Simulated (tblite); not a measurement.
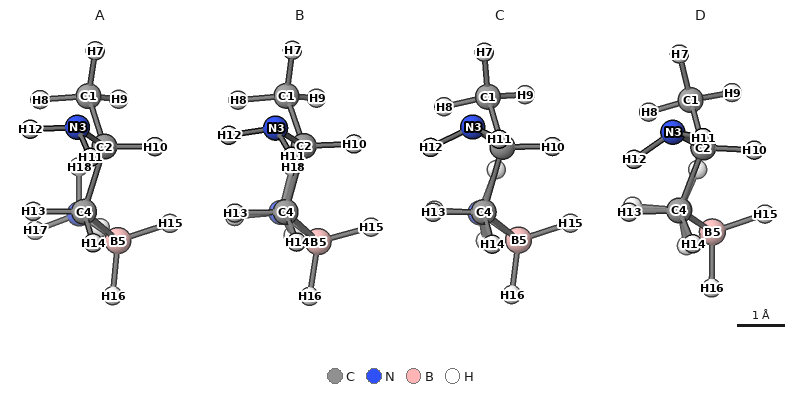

4 geometries from one relaxation of C3H13BN2, in shuffled order. The picture is a ball-and-stick view, seen from a free direction.

Method: GFN2-xTB geometry optimisation, gas phase (tblite 0.8.0). 

Question: Put them in the order of the run, from the start to the converged end.

Answer: D, C, B, A. They are steps 0, 20, 40, 100, at +73.9 kJ/mol, +10.3 kJ/mol, +1.66 kJ/mol relative to the last. The atom that moves furthest after the best rigid fit is an H atom (0.67 Å). By element the largest moves are H 0.67 Å, B 0.22 Å, N 0.16 Å, C 0.12 Å. Some distances before and after: B–N 1.514 → 1.654 Å, H–N 1.061 → 1.013 Å, B–C 1.583 → 1.630 Å, C–H 1.129 → 1.088 Å. Among the angles between lasting bonds that change: C–C–B 109.6° → 116.9°, C–B–N 113.6° → 106.4°, N–C–C 106.4° → 113.3°. Among other motions, groups turn about C–N by about 40°, B–N by about 35°, C–C by about 20°. After 100 geometry steps the energy has fallen by 73.9 kJ/mol.

Time and hardware: the GFN2-xTB geometry optimisation behind this (19 atoms in its input) took 0.55 s on one thread of Arm Neoverse V1, with a peak memory of 0.18 GiB. The host was shared, so the time is rough.
